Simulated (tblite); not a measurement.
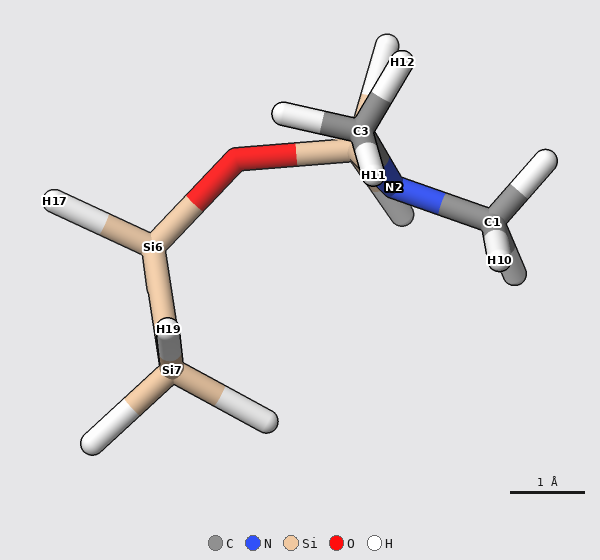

Figure 1. The starting structure (stick view, seen at a tilt; atoms are numbered from 1 in the order of the input). Bond lengths as drawn: C–H 1.09 to 1.10 Å, C–N 1.45 to 1.48 Å, H–Si 1.48 to 1.50 Å, N–Si 1.72 Å, O–Si 1.65 to 1.66 Å and Si–Si 2.32 Å.

Geometry relaxation, with input and output: C₂H₁₃NOSi₃ (part 1 of 2)

C₂H₁₃NOSi₃, SMILES CN(C)[SiH2]O[SiH2][SiH3], computed with GFN2-xTB geometry optimisation, gas phase (tblite 0.8.0).

It belongs to a series of runs on one base structure; here: constitutional isomer.

## Input file
```
{"job": {"kind": "relax", "xc": "GFN2-xTB", "basis": "xTB"}, "charge": 0, "multiplicity": 1}
C     -2.086000     1.280400    -0.343600
N     -0.972200     0.681200     0.367900
C     -0.316900     1.712800     1.197900
Si    -1.081700    -0.931400     0.951600
O      0.465500    -1.491800     1.117900
Si     1.690100    -2.047600     0.144200
Si     2.231900    -0.555200    -1.551400
H     -2.485000     0.609100    -1.103500
H     -2.908400     1.544700     0.338300
H     -1.787100     2.187400    -0.872900
H     -0.087000     2.598300     0.590300
H     -0.973200     2.027100     2.027100
H      0.621000     1.370500     1.623700
H     -1.819600    -1.745700    -0.035500
H     -1.767900    -0.900500     2.272600
H      1.288600    -3.355600    -0.418800
H      2.889000    -2.288700     1.004200
H      3.377000    -1.083600    -2.343000
H      2.625700     0.771200    -0.989700
H      1.091000    -0.371800    -2.475500
```

The first line tells a small driver script what to run in tblite; the rest is the geometry in Å.

Hardware: 1 CPU thread, shared host.

Launch command:
```bash
OMP_NUM_THREADS=1 python <driver script> task.json out
```

## Log
```
step      E/eV     max force
  0    -631.35489    1.227
  1    -631.39859    0.520
  2    -631.44774    0.637
  3    -631.48802    0.779
  4    -631.51301    0.371
  5    -631.52611    0.309
  6    -631.53984    0.381
  7    -631.55995    0.554
  8    -631.57804    0.413
  9    -631.58927    0.226
 10    -631.59483    0.148
 11    -631.59850    0.220
 12    -631.60259    0.193
 13    -631.60571    0.124
 14    -631.60716    0.094
 15    -631.60800    0.070
 16    -631.60899    0.100
 17    -631.61025    0.105
 18    -631.61159    0.102
 19    -631.61279    0.094
 20    -631.61397    0.095
 21    -631.61550    0.096
 22    -631.61742    0.115
 23    -631.61910    0.086
 24    -631.62017    0.074
 25    -631.62102    0.077
 26    -631.62192    0.084
 27    -631.62304    0.098
 28    -631.62438    0.089
 29    -631.62582    0.086
 30    -631.62736    0.085
 31    -631.62888    0.109
 32    -631.63013    0.093
 33    -631.63112    0.064
 34    -631.63210    0.072
 35    -631.63324    0.077
 36    -631.63475    0.107
 37    -631.63665    0.109
 38    -631.63847    0.089
 39    -631.63990    0.079
 40    -631.64106    0.085
 41    -631.64225    0.081
 42    -631.64344    0.091
 43    -631.64470    0.102
 44    -631.64559    0.073
 45    -631.64668    0.053
 46    -631.64729    0.058
 47    -631.64824    0.075
 48    -631.64891    0.061
 49    -631.64928    0.045
 50    -631.64955    0.045
 51    -631.64997    0.057
 52    -631.65054    0.067
 53    -631.65106    0.050
 54    -631.65137    0.034
 55    -631.65158    0.035
 56    -631.65186    0.048
 57    -631.65228    0.062
 58    -631.65277    0.057
 59    -631.65325    0.056
 60    -631.65377    0.058
 61    -631.65448    0.076
 62    -631.65540    0.092
 63    -631.65637    0.073
 64    -631.65715    0.075
 65    -631.65773    0.057
 66    -631.65830    0.074
 67    -631.65904    0.077
 68    -631.66016    0.075
 69    -631.66094    0.093
 70    -631.66176    0.088
 71    -631.66270    0.084
 72    -631.66358    0.072
 73    -631.66426    0.063
 74    -631.66476    0.050
 75    -631.66521    0.043
 76    -631.66571    0.044
 77    -631.66621    0.054
 78    -631.66657    0.045
 79    -631.66683    0.037
 80    -631.66699    0.029
 81    -631.66714    0.028
 82    -631.66726    0.030
 83    -631.66740    0.022
 84    -631.66750    0.024
 85    -631.66759    0.023
 86    -631.66769    0.024
 87    -631.66779    0.023
 88    -631.66788    0.024
 89    -631.66794    0.024
 90    -631.66800    0.024
 91    -631.66808    0.021
 92    -631.66821    0.025
 93    -631.66835    0.029
 94    -631.66846    0.025
 95    -631.66855    0.024
 96    -631.66861    0.019
 97    -631.66866    0.014
 98    -631.66871    0.014
 99    -631.66874    0.014
100    -631.66879    0.015
101    -631.66883    0.016
102    -631.66886    0.012
103    -631.66889    0.012
104    -631.66891    0.011
105    -631.66892    0.013
106    -631.66894    0.012
107    -631.66896    0.012
108    -631.66899    0.014
109    -631.66903    0.015
110    -631.66908    0.017
111    -631.66914    0.017
112    -631.66919    0.015
113    -631.66923    0.014
114    -631.66927    0.023
115    -631.66933    0.027
116    -631.66942    0.023
117    -631.66951    0.021
118    -631.66958    0.022
119    -631.66965    0.036
120    -631.66974    0.045
121    -631.66987    0.041
122    -631.67000    0.025
123    -631.67008    0.021
124    -631.67013    0.021
125    -631.67019    0.027
126    -631.67026    0.027
127    -631.67033    0.021
128    -631.67039    0.013
129    -631.67042    0.012
130    -631.67045    0.011
131    -631.67047    0.011
132    -631.67049    0.009
```

## Trajectory as extended XYZ (Å, eV, eV/Å), 11 of the 133 frames kept, from step=0 to step=132
```
20
Properties=species:S:1:pos:R:3:forces:R:3 step=0 energy=-631.35489
C    -2.0860    1.2804   -0.3436   -0.1850  -0.1470  -0.0180
N    -0.9722    0.6812    0.3679    0.2860   1.1930  -0.0070
C    -0.3169    1.7128    1.1979   -0.3430  -0.2100  -0.2470
Si   -1.0817   -0.9314    0.9516    0.3270  -0.2030   0.2060
O     0.4655   -1.4918    1.1179   -0.2720  -0.0830  -0.4620
Si    1.6901   -2.0476    0.1442    0.1210   0.1830   0.0700
Si    2.2319   -0.5552   -1.5514   -0.0980  -0.0060   0.3010
H    -2.4850    0.6091   -1.1035    0.0930  -0.2100   0.1930
H    -2.9084    1.5447    0.3383    0.0710   0.0050  -0.0580
H    -1.7871    2.1874   -0.8729    0.2090   0.0240   0.1450
H    -0.0870    2.5983    0.5903   -0.1430  -0.2250  -0.0010
H    -0.9732    2.0271    2.0271    0.1070  -0.0370  -0.1910
H     0.6210    1.3705    1.6237   -0.0550  -0.3460  -0.0550
H    -1.8196   -1.7457   -0.0355    0.2210   0.2100   0.1940
H    -1.7679   -0.9005    2.2726    0.4050  -0.3500  -0.2040
H     1.2886   -3.3556   -0.4188   -0.0780   0.1200   0.2250
H     2.8890   -2.2887    1.0042   -0.5720   0.0690   0.0410
H     3.3770   -1.0836   -2.3430   -0.2770   0.2190   0.1530
H     2.6257    0.7712   -0.9897   -0.0770  -0.3060  -0.3300
H     1.0910   -0.3718   -2.4755    0.2610   0.1020   0.0440
20
Properties=species:S:1:pos:R:3:forces:R:3 step=13 energy=-631.60571
C    -2.0994    1.2813   -0.3489   -0.0060   0.0070   0.0040
N    -0.9763    0.7231    0.3631   -0.0280  -0.0700  -0.0130
C    -0.3139    1.7074    1.1848    0.0230   0.0060   0.0070
Si   -1.0492   -0.9038    0.9307   -0.0420  -0.0080  -0.0210
O     0.4583   -1.4787    1.0390   -0.0210   0.0310  -0.0160
Si    1.6902   -2.0501    0.1345   -0.0720  -0.0080  -0.0460
Si    2.2000   -0.5441   -1.5311    0.0060  -0.0690  -0.0380
H    -2.4723    0.5523   -1.0635   -0.0440   0.0050   0.0330
H    -2.9148    1.5635    0.3285   -0.0360   0.0160  -0.0170
H    -1.7855    2.1759   -0.8919    0.0260  -0.0140  -0.0100
H    -0.0498    2.5817    0.5891    0.0410   0.0290  -0.1130
H    -0.9533    2.0464    2.0068   -0.0240   0.0270   0.0820
H     0.5950    1.2822    1.5993    0.0250  -0.0570   0.0450
H    -1.7973   -1.6600   -0.0718    0.0110   0.0530   0.0240
H    -1.5501   -1.0756    2.2970    0.0050  -0.0320  -0.0290
H     1.2389   -3.3710   -0.3439    0.0520   0.0660   0.0090
H     2.7028   -2.2630    1.1680    0.0730  -0.0180   0.0540
H     3.3366   -1.0389   -2.3203    0.0170  -0.0060  -0.0230
H     2.6134    0.7846   -1.0675   -0.0040   0.0510   0.0420
H     1.1215   -0.3025   -2.5005   -0.0020  -0.0070   0.0270
20
Properties=species:S:1:pos:R:3:forces:R:3 step=26 energy=-631.62192
C    -2.1274    1.2933   -0.3343    0.0130  -0.0030   0.0140
N    -1.0313    0.7186    0.4044    0.0120   0.0400   0.0060
C    -0.3055    1.6967    1.1787    0.0170   0.0050  -0.0010
Si   -1.0705   -0.9194    0.9290    0.0010   0.0790  -0.0280
O     0.4555   -1.4524    1.0078   -0.0210  -0.0340   0.0130
Si    1.7134   -2.0319    0.1486    0.0250   0.0090   0.0140
Si    2.2229   -0.5491   -1.5337    0.0020   0.0400   0.0220
H    -2.5239    0.5465   -1.0171   -0.0620   0.0310   0.0140
H    -2.9379    1.6393    0.3203    0.0190  -0.0030   0.0000
H    -1.7713    2.1491   -0.9148    0.0010  -0.0300   0.0040
H     0.0116    2.5261    0.5381    0.0040  -0.0620  -0.0060
H    -0.9153    2.1131    1.9929    0.0340  -0.0260  -0.0330
H     0.5764    1.2231    1.6050   -0.0250   0.0370   0.0270
H    -1.8266   -1.6226   -0.0995    0.0040  -0.0590  -0.0170
H    -1.5500   -1.1612    2.2902   -0.0140  -0.0130   0.0080
H     1.2871   -3.3484   -0.3436   -0.0010  -0.0530   0.0020
H     2.7131   -2.2510    1.2030   -0.0290   0.0320  -0.0200
H     3.3486   -1.0276   -2.3491    0.0030   0.0170   0.0160
H     2.6051    0.7854   -1.0472    0.0230  -0.0100  -0.0280
H     1.1208   -0.3167   -2.4769   -0.0040   0.0010  -0.0080
20
Properties=species:S:1:pos:R:3:forces:R:3 step=40 energy=-631.64106
C    -2.1644    1.3206   -0.2826   -0.0090   0.0100  -0.0060
N    -1.0826    0.6976    0.4344   -0.0030  -0.0170  -0.0120
C    -0.2747    1.6600    1.1436   -0.0110  -0.0200  -0.0320
Si   -1.1209   -0.9567    0.8960    0.0160  -0.0380   0.0110
O     0.4051   -1.4962    0.9698    0.0050   0.0180  -0.0160
Si    1.7209   -2.0069    0.1555   -0.0100  -0.0280   0.0430
Si    2.2432   -0.5234   -1.5235   -0.0330  -0.0010   0.0210
H    -2.6889    0.5743   -0.8738   -0.0120   0.0300   0.0270
H    -2.8830    1.8053    0.3917    0.0090  -0.0400   0.0150
H    -1.7656    2.0892   -0.9514   -0.0080  -0.0150  -0.0270
H     0.1415    2.3841    0.4352    0.0270  -0.0150   0.0210
H    -0.8641    2.2150    1.8864    0.0300  -0.0460  -0.0090
H     0.5403    1.1485    1.6495   -0.0140   0.0150  -0.0080
H    -1.8357   -1.6673   -0.1648    0.0010   0.0690   0.0500
H    -1.6082   -1.2504    2.2499   -0.0020   0.0170  -0.0720
H     1.3950   -3.3660   -0.3051   -0.0020   0.0190  -0.0200
H     2.6987   -2.1430    1.2397    0.0260   0.0250   0.0340
H     3.3769   -0.9933   -2.3329   -0.0300  -0.0120   0.0010
H     2.6349    0.8165   -1.0661    0.0110   0.0240   0.0290
H     1.1264   -0.2972   -2.4496    0.0090   0.0050  -0.0510
20
Properties=species:S:1:pos:R:3:forces:R:3 step=53 energy=-631.65106
C    -2.1873    1.3304   -0.2529    0.0320   0.0030   0.0120
N    -1.0881    0.6787    0.4106   -0.0050  -0.0100   0.0290
C    -0.2404    1.6176    1.1045    0.0150  -0.0160  -0.0080
Si   -1.1474   -0.9761    0.8648   -0.0010   0.0080   0.0140
O     0.3746   -1.5187    0.9625    0.0010  -0.0020  -0.0180
Si    1.7286   -1.9756    0.1813    0.0310  -0.0140   0.0300
Si    2.2324   -0.4983   -1.5097   -0.0020  -0.0140   0.0270
H    -2.7964    0.5916   -0.7657   -0.0070   0.0170   0.0040
H    -2.8196    1.8775    0.4580   -0.0220  -0.0210  -0.0080
H    -1.8037    2.0472   -0.9848   -0.0100   0.0100  -0.0140
H     0.2400    2.2902    0.3868   -0.0120   0.0200  -0.0020
H    -0.8159    2.2261    1.8146    0.0220  -0.0170  -0.0150
H     0.5304    1.0830    1.6527    0.0090  -0.0220  -0.0230
H    -1.8700   -1.6547   -0.2071    0.0090   0.0010   0.0000
H    -1.6565   -1.2802    2.2047   -0.0150   0.0040  -0.0050
H     1.4706   -3.3481   -0.2814   -0.0040   0.0070   0.0070
H     2.6974   -2.0535    1.2855   -0.0390   0.0200  -0.0240
H     3.3600   -0.9957   -2.3091    0.0190   0.0050  -0.0040
H     2.6401    0.8350   -1.0434   -0.0010   0.0100  -0.0060
H     1.1462   -0.2657   -2.4700   -0.0210   0.0120   0.0040
```

The GFN2-xTB geometry optimisation behind this (20 atoms in its input) took 1.2 s of wall time on one thread of Arm Neoverse V1, with a peak memory of 0.18 GiB. The machine was shared with other jobs.
